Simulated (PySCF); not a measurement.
```xyz
13

O     2.5626   -0.1654    1.5491
C     1.6655   -0.1340    0.7732
O     0.5565   -0.9240    0.8528
C    -0.3381   -0.6520   -0.2003
C    -1.6700   -0.1280    0.3820
F    -2.5139    0.1912   -0.6076
F    -1.4901    0.9666    1.1186
F    -2.2759   -1.0353    1.1407
C     0.3246    0.3928   -1.0453
C     1.4793    0.6986   -0.4590
F     2.3835    1.5747   -0.8477
H    -0.5655   -1.5808   -0.7413
H    -0.1229    0.7960   -1.9330
```

Geometry: GFN2-xTB.

These are results of PBE0/pcSseg-1, SCF density, gas phase, non-relativistic in PySCF, not measurements.

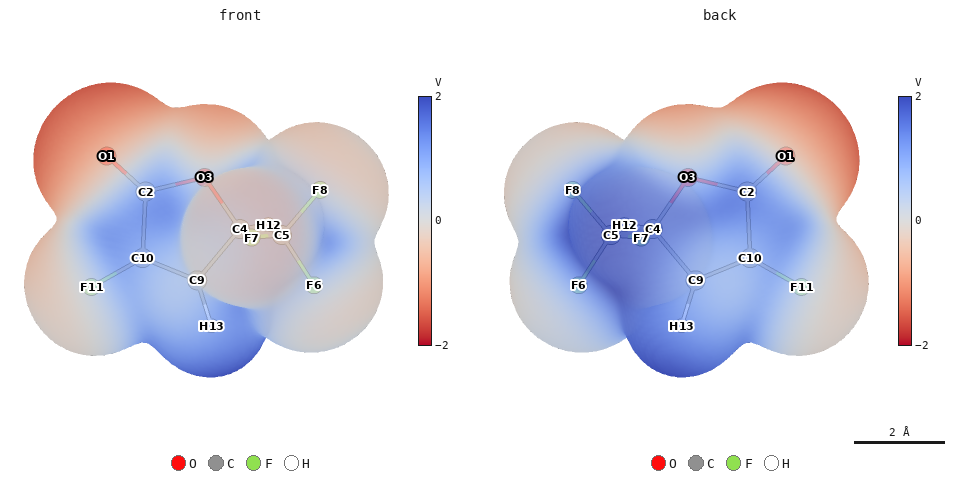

C$_{5}$H$_{2}$F$_{4}$O$_{2}$. The molecular electrostatic potential painted on the density surface at 0.002 e/bohr³, seen from the front and from behind; red is negative and blue positive.

Question: Where is the surface potential most negative and most positive?

Answer: The most negative region (about −1.5 V, or −35 kcal/mol for a unit charge) lies over O1, the most positive (about +1.9 V, or +44 kcal/mol for a unit charge) over C4, C5, C9 and H13. O1 is a likely acceptor of a hydrogen bond.

Question: How polar is the molecule by this calculation?

Answer: Its dipole moment is 3.95 D.

Run time: the PBE0/pcSseg-1 NMR shielding run behind this (13 atoms in its input) took 37 s on one thread of Arm Neoverse V1, with a peak memory of 0.85 GiB. The host was shared with other jobs, which can slow a run.
